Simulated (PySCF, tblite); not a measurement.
# C4H6O2: tautomers, NMR shifts, electronic excitations, part 2 of 3

tblite 0.8.0 and PySCF 2.14.0. Atoms count from 0. The steps go on from the part before.

## 10. Infrared spectrum with GFN2-xTB

What the job is given:

```
{"job": {"kind": "ir", "xc": "GFN2-xTB", "basis": "xTB"}, "charge": 0, "multiplicity": 1}
C      2.360514     0.033806     0.182667
C      1.090366    -0.137449     0.504604
O      0.116700     0.680479     0.011089
C     -1.198312     0.309466     0.081736
C     -1.677722    -0.917561     0.236708
O     -2.002992     1.386631    -0.058456
H      3.123770    -0.582266     0.616721
H      2.664685     0.795552    -0.511993
H      0.757204    -0.896259     1.201192
H     -2.738298    -1.063414     0.274520
H     -1.045038    -1.779100     0.307552
H     -1.448480     2.168744    -0.177748
```

Log:

```text
mode    cm-1     km/mol
  1      77.4      1.05
  2     103.7      0.95
  3     234.8      1.57
  4     369.0    143.49
  5     382.4      7.20
  6     473.5      7.23
  7     495.0      5.12
  8     591.7     46.24
  9     666.8      1.97
 10     693.4      7.63
 11     789.0     49.30
 12     836.6     22.69
 13     870.6     31.80
 14     950.5     34.01
 15    1002.0     21.47
 16    1019.3     69.00
 17    1120.0     41.60
 18    1185.3     97.86
 19    1273.4    600.24
 20    1281.9     21.56
 21    1374.3      9.85
 22    1381.8      9.62
 23    1695.4    100.38
 24    1734.6    297.13
 25    3047.4     28.97
 26    3133.8      4.12
 27    3161.2      1.44
 28    3174.5     21.57
 29    3198.8     16.98
 30    3509.5     43.90
ZPE 238.222  H(298)-E 258.568  G(298)-E 158.961 kJ/mol  S 334.08 J/(mol K)
```

Which atoms move in the most intense modes:

| cm⁻¹ | km/mol | atoms |
| --- | --- | --- |
| 369 | 143.5 | H11 85 % |
| 592 | 46.2 | C3 73 % |
| 789 | 49.3 | H9 50 %, H10 30 %, C4 18 % |
| 1019 | 69.0 | O2 37 %, H6 16 %, C0 13 %, C4 11 % |
| 1185 | 97.9 | O2 35 %, C1 30 %, H11 15 % |
| 1273 | 600.2 | C3 52 %, O5 18 %, H11 14 % |
| 1695 | 100.4 | C1 49 %, C0 40 % |
| 1735 | 297.1 | C3 57 %, C4 32 % |

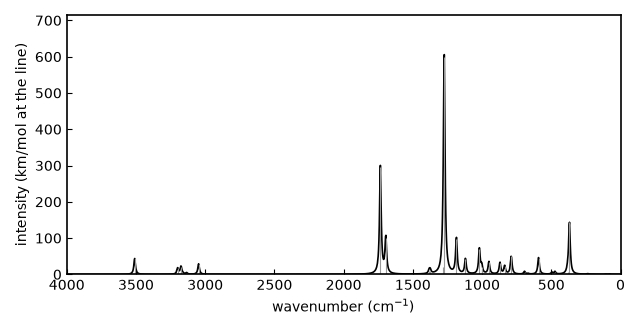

The infrared spectrum from these modes, unscaled. Lines are broadened to a width of 14 cm⁻¹ (Lorentzian).

## 11. Optimising the geometry at PBE0-D3(BJ)/def2-SVP

This step treats C4H6O2, `C=COC(=C)O`.

Settings changed since step 10:

```diff
@@ -1,2 +1,2 @@
-{"job": {"kind": "ir", "xc": "GFN2-xTB", "basis": "xTB"}, "charge": 0, "multiplicity": 1}
+{"job": {"xc": "PBE0", "basis": "def2-SVP", "d3": "d3bj", "grid": 1, "kind": "geom"}, "charge": 0, "multiplicity": 1}
 C      2.360514     0.033806     0.182667
```

Log:

```text
step   0  E = -305.85924553  max force = 0.020265
step   1  E = -305.86098370  max force = 0.002165
step   2  E = -305.86004468  max force = 0.010169
step   3  E = -305.86116233  max force = 0.004714
step   4  E = -305.86136896  max force = 0.001036
step   5  E = -305.86140446  max force = 0.000656
step   6  E = -305.86141466  max force = 0.000187
optimisation converged
```

It took 30 s on 1 thread of Arm Neoverse V1, shared host; peak memory 0.45 GiB.

Along the way: (the energy doesn't fall at every step)

| step | energy from step 0 (eV) | largest force component (eV/Å) |
| --- | --- | --- |
| 0 | 0.0000 | 1.0421 |
| 1 | -0.0473 | 0.1113 |
| 2 | -0.0217 | 0.5229 |
| 3 | -0.0522 | 0.2424 |
| 4 | -0.0578 | 0.0533 |
| 5 | -0.0587 | 0.0337 |
| 6 | -0.0590 | 0.0096 |

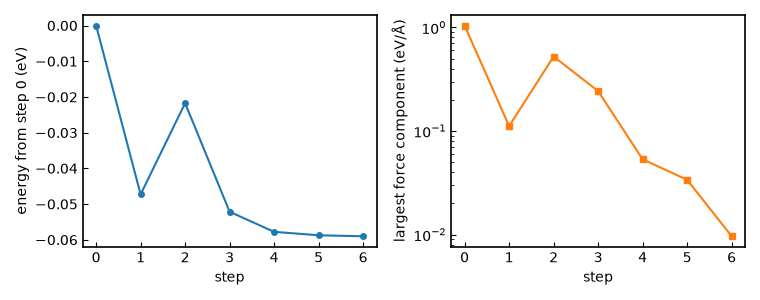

Energy and force, step by step.

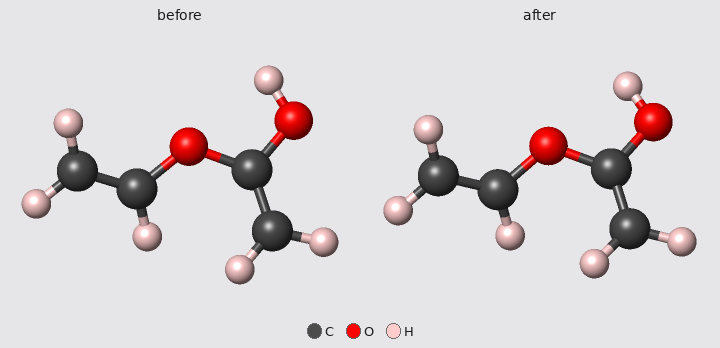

Before and after, at one scale.

Distances of close pairs at the start and the end, largest changes first:

| bond | before (Å) | after (Å) | change (Å) |
| --- | --- | --- | --- |
| C0–H6 | 1.073 | 1.090 | +0.017 |
| C4–H9 | 1.071 | 1.088 | +0.017 |
| C0–H7 | 1.075 | 1.092 | +0.017 |
| C4–H10 | 1.071 | 1.088 | +0.017 |
| C3–O5 | 1.352 | 1.337 | -0.015 |
| C1–H8 | 1.083 | 1.096 | +0.013 |
| C3–C4 | 1.326 | 1.338 | +0.011 |
| O2–C3 | 1.368 | 1.359 | -0.010 |

The end geometry stands in the next job.

| at the end point | value |
| --- | --- |
| point group (found at 0.08 Å tolerance) | C1 |
| rotational constants (GHz, main isotopes) | 9.057, 2.280, 1.874 |
| dipole moment (D) | 1.55 |

## 12. Harmonic vibrations (C₄H₆O₂, C=COC(=C)O): PBE0-D3(BJ)/def2-SVP

What the job is given:

```
{"job": {"xc": "PBE0", "basis": "def2-SVP", "d3": "d3bj", "grid": 2, "kind": "hessian"}, "charge": 0, "multiplicity": 1}
C      2.322815    -0.015071     0.248583
C      1.047398    -0.085363     0.616311
O      0.105483     0.753398     0.101365
C     -1.186754     0.339430     0.034489
C     -1.604618    -0.931037     0.010594
O     -2.007912     1.392429    -0.029549
H      3.059146    -0.654279     0.735827
H      2.653367     0.681835    -0.524001
H      0.668614    -0.779047     1.375648
H     -2.673545    -1.133987    -0.011509
H     -0.897383    -1.756259    -0.034356
H     -1.482695     2.183567     0.144851
```

Log:

```text
coarse grid: 10240 points
cycle   1  E = -305.6988816947  dE =  9.305e-01  |g| = 7.304e-01  |ddm| = 3.633e+00
cycle   2  E = -305.6320055645  dE =  6.688e-02  |g| = 9.340e-01  |ddm| = 1.359e+00
cycle   3  E = -305.8033995571  dE = -1.714e-01  |g| = 1.038e-01  |ddm| = 8.074e-01
cycle   4  E = -305.8056642328  dE = -2.265e-03  |g| = 4.767e-02  |ddm| = 1.396e-01
cycle   5  E = -305.8061377997  dE = -4.736e-04  |g| = 1.369e-02  |ddm| = 4.743e-02
cycle   6  E = -305.8061795805  dE = -4.178e-05  |g| = 2.462e-03  |ddm| = 1.335e-02
cycle   7  E = -305.8061807946  dE = -1.214e-06  |g| = 9.173e-04  |ddm| = 2.771e-03
final grid: 99480 points
cycle   8  E = -305.8613987126  dE = -2.091e-05  |g| = 1.061e-02  |ddm| = 3.168e-02
cycle   9  E = -305.8613686176  dE =  3.009e-05  |g| = 1.618e-02  |ddm| = 2.058e-02
cycle  10  E = -305.8614215002  dE = -5.288e-05  |g| = 1.613e-03  |ddm| = 1.358e-02
cycle  11  E = -305.8614221773  dE = -6.771e-07  |g| = 2.993e-04  |ddm| = 1.827e-03
cycle  12  E = -305.8614221957  dE = -1.848e-08  |g| = 9.813e-05  |ddm| = 3.282e-04
cycle  13  E = -305.8614221978  dE = -2.081e-09  |g| = 3.581e-05  |ddm| = 1.120e-04
cycle  14  E = -305.8614221981  dE = -2.890e-10  |g| = 1.019e-05  |ddm| = 3.783e-05
cycle  15  E = -305.8614221981  dE = -2.763e-11  |g| = 1.175e-06  |ddm| = 1.077e-05
converged SCF energy = -305.8614221981

mode    cm-1
  1      89.8
  2     121.2
  3     257.7
  4     312.6
  5     413.2
  6     525.3
  7     536.4
  8     674.1
  9     703.4
 10     730.7
 11     770.8
 12     879.3
 13     892.1
 14     976.2
 15     996.7
 16    1059.1
 17    1190.7
 18    1260.9
 19    1318.7
 20    1396.6
 21    1406.5
 22    1417.8
 23    1752.7
 24    1791.1
 25    3185.7
 26    3200.7
 27    3220.2
 28    3305.9
 29    3331.8
 30    3865.2
ZPE 248.722  H(298)-E 268.459  G(298)-E 169.906 kJ/mol  S 330.55 J/(mol K)
```

Wall time 3.6 min (1 thread of Arm Neoverse V1, shared host); peak memory 1.6 GiB.

Zero-point energy 248.72 kJ/mol (xTB gave 238.22).

## 13. Single point (C4H6O2, C=COC(=C)O): wB97X-D3(BJ)/def2-TZVP

Geometry: PBE0-D3(BJ)/def2-SVP.

Settings changed since step 12:

```diff
@@ -1,2 +1,2 @@
-{"job": {"xc": "PBE0", "basis": "def2-SVP", "d3": "d3bj", "grid": 2, "kind": "hessian"}, "charge": 0, "multiplicity": 1}
+{"job": {"kind": "sp", "xc": "wB97X", "basis": "def2-TZVP", "d3": "d3bj", "grid": 2}, "charge": 0, "multiplicity": 1}
 C      2.322815    -0.015071     0.248583
```

Log:

```text
coarse grid: 10240 points
cycle   1  E = -306.5492299152  dE =  1.146e+00  |g| = 7.418e-01  |ddm| = 2.586e+00
cycle   2  E = -306.5748226371  dE = -2.559e-02  |g| = 7.041e-01  |ddm| = 7.771e-01
cycle   3  E = -306.6553105228  dE = -8.049e-02  |g| = 5.302e-02  |ddm| = 3.594e-01
cycle   4  E = -306.6559045062  dE = -5.940e-04  |g| = 2.507e-02  |ddm| = 5.612e-02
cycle   5  E = -306.6560368024  dE = -1.323e-04  |g| = 9.490e-03  |ddm| = 2.282e-02
cycle   6  E = -306.6560559781  dE = -1.918e-05  |g| = 1.914e-03  |ddm| = 7.915e-03
cycle   7  E = -306.6560571887  dE = -1.211e-06  |g| = 7.565e-04  |ddm| = 2.644e-03
final grid: 99480 points
cycle   8  E = -306.6484998243  dE = -4.884e-05  |g| = 5.949e-03  |ddm| = 4.362e-02
cycle   9  E = -306.6484991568  dE =  6.675e-07  |g| = 6.268e-03  |ddm| = 6.404e-03
cycle  10  E = -306.6485054198  dE = -6.263e-06  |g| = 4.331e-04  |ddm| = 3.185e-03
cycle  11  E = -306.6485054554  dE = -3.560e-08  |g| = 2.324e-04  |ddm| = 5.695e-04
cycle  12  E = -306.6485054668  dE = -1.138e-08  |g| = 5.456e-05  |ddm| = 2.234e-04
cycle  13  E = -306.6485054676  dE = -7.383e-10  |g| = 1.752e-05  |ddm| = 7.270e-05
converged SCF energy = -306.6485054676
```

Wall time 13 s (1 thread of Arm Neoverse V1, shared host); peak memory 0.71 GiB.

## 14. Single point (C4H6O2, C=COC(=C)O): wB97X-D3(BJ)/def2-TZVP in tetrahydrofuran

Geometry: PBE0-D3(BJ)/def2-SVP.

Settings changed since step 13:

```diff
@@ -1,2 +1,2 @@
-{"job": {"kind": "sp", "xc": "wB97X", "basis": "def2-TZVP", "d3": "d3bj", "grid": 2}, "charge": 0, "multiplicity": 1}
+{"job": {"kind": "sp", "xc": "wB97X", "basis": "def2-TZVP", "d3": "d3bj", "grid": 2, "solvent": "tetrahydrofuran"}, "charge": 0, "multiplicity": 1}
 C      2.322815    -0.015071     0.248583
```

Log:

```text
final grid: 99480 points
cycle   1  E = -306.6558678089  dE = -4.912e-04  |g| = 1.313e-02  |ddm| = 1.324e-01
cycle   2  E = -306.6559104361  dE = -4.263e-05  |g| = 8.692e-03  |ddm| = 3.340e-02
cycle   3  E = -306.6559244268  dE = -1.399e-05  |g| = 2.699e-03  |ddm| = 8.228e-03
cycle   4  E = -306.6559265536  dE = -2.127e-06  |g| = 1.049e-03  |ddm| = 5.578e-03
cycle   5  E = -306.6559269788  dE = -4.252e-07  |g| = 2.597e-04  |ddm| = 2.899e-03
cycle   6  E = -306.6559270035  dE = -2.470e-08  |g| = 1.031e-04  |ddm| = 4.485e-04
cycle   7  E = -306.6559270086  dE = -5.090e-09  |g| = 4.161e-05  |ddm| = 2.193e-04
converged SCF energy = -306.6559270086
```

Run time: 12 s. Hardware: 1 thread of Arm Neoverse V1, shared host; peak memory 0.8 GiB.

## 15. Single point (C4H6O2, C=COC(=C)O): wB97X-D3(BJ)/def2-TZVP in acetone

Geometry: PBE0-D3(BJ)/def2-SVP.

Settings changed since step 14:

```diff
@@ -1,2 +1,2 @@
-{"job": {"kind": "sp", "xc": "wB97X", "basis": "def2-TZVP", "d3": "d3bj", "grid": 2, "solvent": "tetrahydrofuran"}, "charge": 0, "multiplicity": 1}
+{"job": {"kind": "sp", "xc": "wB97X", "basis": "def2-TZVP", "d3": "d3bj", "grid": 2, "solvent": "acetone"}, "charge": 0, "multiplicity": 1}
 C      2.322815    -0.015071     0.248583
```

Log:

```text
final grid: 99480 points
cycle   1  E = -306.6570589449  dE = -6.615e-04  |g| = 1.502e-02  |ddm| = 1.526e-01
cycle   2  E = -306.6571184500  dE = -5.951e-05  |g| = 9.805e-03  |ddm| = 4.071e-02
cycle   3  E = -306.6571366761  dE = -1.823e-05  |g| = 3.178e-03  |ddm| = 9.867e-03
cycle   4  E = -306.6571397763  dE = -3.100e-06  |g| = 1.245e-03  |ddm| = 7.157e-03
cycle   5  E = -306.6571403780  dE = -6.017e-07  |g| = 3.011e-04  |ddm| = 3.588e-03
cycle   6  E = -306.6571404134  dE = -3.543e-08  |g| = 1.239e-04  |ddm| = 5.675e-04
cycle   7  E = -306.6571404212  dE = -7.833e-09  |g| = 5.025e-05  |ddm| = 2.863e-04
converged SCF energy = -306.6571404212
```

Run time: 12 s. Hardware: 1 thread of Arm Neoverse V1, shared host; peak memory 0.8 GiB.

## 16. Tautomers: wB97X-D3(BJ)/def2-TZVP

This step combines the energies above: geometries from PBE0-D3(BJ)/def2-SVP, zero-point and thermal terms from PBE0-D3(BJ)/def2-SVP.

What the job is given:

```
{"job": {"kind": "ta", "tautomers": ["C=COC(=C)O"], "geom": {"xc": "PBE0", "basis": "def2-SVP", "d3": "d3bj", "grid": 1}, "hess": 1, "level": {"xc": "wB97X", "basis": "def2-TZVP", "d3": "d3bj", "solvents": ["tetrahydrofuran", "acetone"]}}, "charge": 0, "multiplicity": 1}
C     -2.300449     0.149065     1.053144
C     -1.308040    -0.443225     0.396638
O     -0.149845     0.235037     0.129731
C      0.840632    -0.409515    -0.539544
C      2.014520     0.499839    -0.730244
O      0.757197    -1.545680    -0.911091
H     -2.216662     1.183123     1.394063
H     -3.217444    -0.403362     1.258604
H     -1.323726    -1.471722     0.028212
H      2.390951     0.832003     0.248199
H      2.801554    -0.027900    -1.279158
H      1.703732     1.399671    -1.280568
```

Output (the driver's rows laid out field by field):

```text
tautomers, wB97X-D3(BJ)/def2-TZVP // PBE0-D3(BJ)/def2-SVP

row 1
  formula                 C4H6O2
  charge                  0
  multiplicity            1
  smiles                  C=COC(C)=O
  kept                    yes
  pieces                  1
  point_group             Cs
  electronic              0.0
  enthalpy                0.0
  free_energy             0.0
  solution                tetrahydrofuran 0.0, acetone 0.0
  share_gas               1.0
  share_solution          tetrahydrofuran 1.0, acetone 1.0

row 2
  formula                 C4H6O2
  charge                  0
  multiplicity            1
  smiles                  C=COC(=C)O
  kept                    yes
  pieces                  1
  point_group             C1
  electronic              118.16
  enthalpy                117.57
  free_energy             119.54
  solution                tetrahydrofuran 117.22, acetone 116.63
  share_gas               1.142e-21
  share_solution          tetrahydrofuran 2.91e-21, acetone 3.692e-21
```

Wall time 9 min (1 thread of Arm Neoverse V1, shared host); peak memory 0.8 GiB.

Energies above the first form (kJ/mol, gas phase, 298 K for the thermal columns):

| no. | tautomer | electronic | enthalpy | free energy |
| --- | --- | --- | --- | --- |
| form 0 | C=COC(C)=O | 0.0 | 0.0 | 0.0 |
| form 1 | C=COC(=C)O | 118.2 | 117.6 | 119.5 |

Free energies in a continuum (kJ/mol, same sign): acetone: form 0 0.0, form 1 116.6; tetrahydrofuran: form 0 0.0, form 1 117.2.

Shares at 298 K in the gas phase: 0: 100 %, 1: 0 %.

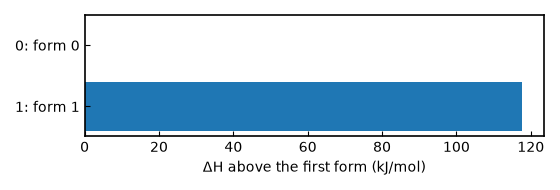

Energies above the first form, as enthalpies.

## 17. NMR shifts: GIAO PBE0/pcSseg-1

Settings changed since step 16:

```diff
@@ -1,2 +1,2 @@
-{"job": {"kind": "ta", "tautomers": ["C=COC(=C)O"], "geom": {"xc": "PBE0", "basis": "def2-SVP", "d3": "d3bj", "grid": 1}, "hess": 1, "level": {"xc": "wB97X", "basis": "def2-TZVP", "d3": "d3bj", "solvents": ["tetrahydrofuran", "acetone"]}}, "charge": 0, "multiplicity": 1}
+{"job": {"kind": "nmr", "xc": "PBE0", "basis": "pcSseg-1", "pop": false}, "charge": 0, "multiplicity": 1}
 C     -2.300449     0.149065     1.053144
```

Level: GIAO PBE0/pcSseg-1 NMR shielding, non-relativistic, gas phase.

Log:

```text
coarse grid: 10240 points
cycle   1  E = -305.8873141148  dE =  9.243e-01  |g| = 8.810e-01  |ddm| = 3.022e+00
cycle   2  E = -305.5586544155  dE =  3.287e-01  |g| = 1.597e+00  |ddm| = 1.551e+00
cycle   3  E = -306.0216237040  dE = -4.630e-01  |g| = 2.669e-01  |ddm| = 1.148e+00
cycle   4  E = -306.0345329424  dE = -1.291e-02  |g| = 7.677e-02  |ddm| = 2.033e-01
cycle   5  E = -306.0354213423  dE = -8.884e-04  |g| = 2.235e-02  |ddm| = 4.695e-02
cycle   6  E = -306.0355276781  dE = -1.063e-04  |g| = 4.754e-03  |ddm| = 1.573e-02
cycle   7  E = -306.0355317181  dE = -4.040e-06  |g| = 2.132e-03  |ddm| = 4.303e-03
final grid: 99480 points
cycle   8  E = -306.0928229526  dE = -5.614e-06  |g| = 1.407e-02  |ddm| = 1.974e-02
cycle   9  E = -306.0927623886  dE =  6.056e-05  |g| = 2.286e-02  |ddm| = 2.144e-02
cycle  10  E = -306.0928589591  dE = -9.657e-05  |g| = 2.113e-03  |ddm| = 1.403e-02
cycle  11  E = -306.0928597680  dE = -8.089e-07  |g| = 3.994e-04  |ddm| = 1.311e-03
cycle  12  E = -306.0928597951  dE = -2.710e-08  |g| = 1.347e-04  |ddm| = 3.301e-04
cycle  13  E = -306.0928597986  dE = -3.479e-09  |g| = 4.658e-05  |ddm| = 1.160e-04
cycle  14  E = -306.0928597991  dE = -4.909e-10  |g| = 1.106e-05  |ddm| = 3.747e-05
converged SCF energy = -306.0928597991

GIAO shielding tensors (ppm)
atom      isotropic    diamagn.    paramagn.     s11        s22        s33       span
  0 C       83.902     255.336    -171.435    -18.725    106.515    163.915    182.639
  1 C       36.469     253.953    -217.484    -79.328     63.813    124.922    204.250
  2 O       73.090     403.422    -330.331    -95.500    107.650    207.120    302.620
  3 C       14.706     250.566    -235.860    -95.169     69.547     69.742    164.911
  4 C      162.701     248.837     -86.136    141.096    155.361    191.645     50.550
  5 O     -112.340     402.479    -514.819   -402.597   -231.408    296.984    699.581
  6 H       26.220      31.031      -4.811     23.900     24.600     30.159      6.259
  7 H       26.576      28.246      -1.671     24.990     25.248     29.489      4.499
  8 H       23.599      31.519      -7.920     20.499     22.211     28.086      7.587
  9 H       29.081      28.693       0.388     25.578     28.016     33.649      8.071
 10 H       29.524      27.208       2.316     25.467     28.045     35.059      9.593
 11 H       29.089      28.687       0.402     25.557     28.062     33.649      8.091
```

It took 9.9 s on 1 thread of Arm Neoverse V1, shared host; peak memory 0.65 GiB.

The references, computed at this level on geometries of the same kind, shield at (ppm): ¹H TMS 31.27, ¹³C TMS 184.4, ¹⁷O H2O 334.6. Their shielding less the atom's gives the shift. The references are single molecules in the gas phase, so shifts against H2O, NH3, PH3, H3PO4 or CFCl3 are not on the usual liquid scales and can be off by tens of ppm. Atoms listed in one row are averaged.

| atoms | environment | σ (ppm) | δ (ppm) | δ scaled to CDCl3 |
| --- | --- | --- | --- | --- |
| C3 | ester carbonyl carbon | 14.7 | 169.7 | 164.3 |
| C1 | alkene carbon bearing oxygen | 36.5 | 147.9 | 143.1 |
| C0 | β carbon of an enol-ether or enamine type C=C | 83.9 | 100.5 | 97.1 |
| C4 | methyl carbon α to a carbonyl | 162.7 | 21.7 | 20.6 |
| H8 | hydrogen on an alkene carbon bearing oxygen | 23.60 | 7.67 | 7.48 |
| H6 | hydrogen on a β carbon of an enol-ether or enamine type C=C | 26.22 | 5.05 | 5.00 |
| H7 | hydrogen on a β carbon of an enol-ether or enamine type C=C | 26.58 | 4.69 | 4.66 |
| H9, H10, H11 | hydrogen on a methyl carbon α to a carbonyl | 29.23 | 2.04 | 2.15 |
| O5 | ester carbonyl oxygen | -112.3 | 446.9 | – |
| O2 | ester alkoxy oxygen | 73.1 | 261.5 | – |

The scaled column applies a straight-line fit of computed shieldings to shifts measured in CDCl3 (root-mean-square error 0.21 ppm for H, 2.0 ppm for C).

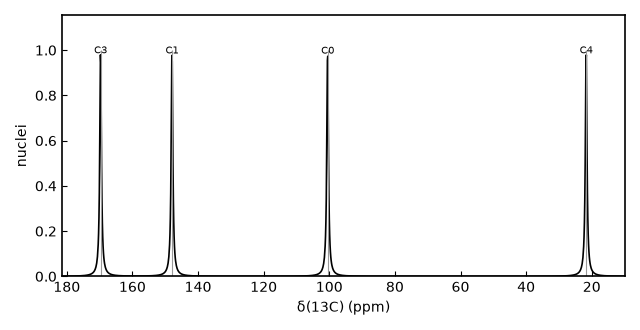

¹³C lines at the computed shifts, without couplings. Lines are broadened to a width of 0.59 ppm (Lorentzian).

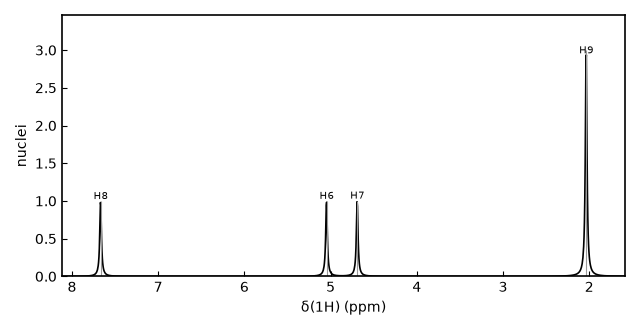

¹H lines at the computed shifts, without couplings. Lines are broadened to a width of 0.02 ppm (Lorentzian).

(Part 2 of 3 ends here.)
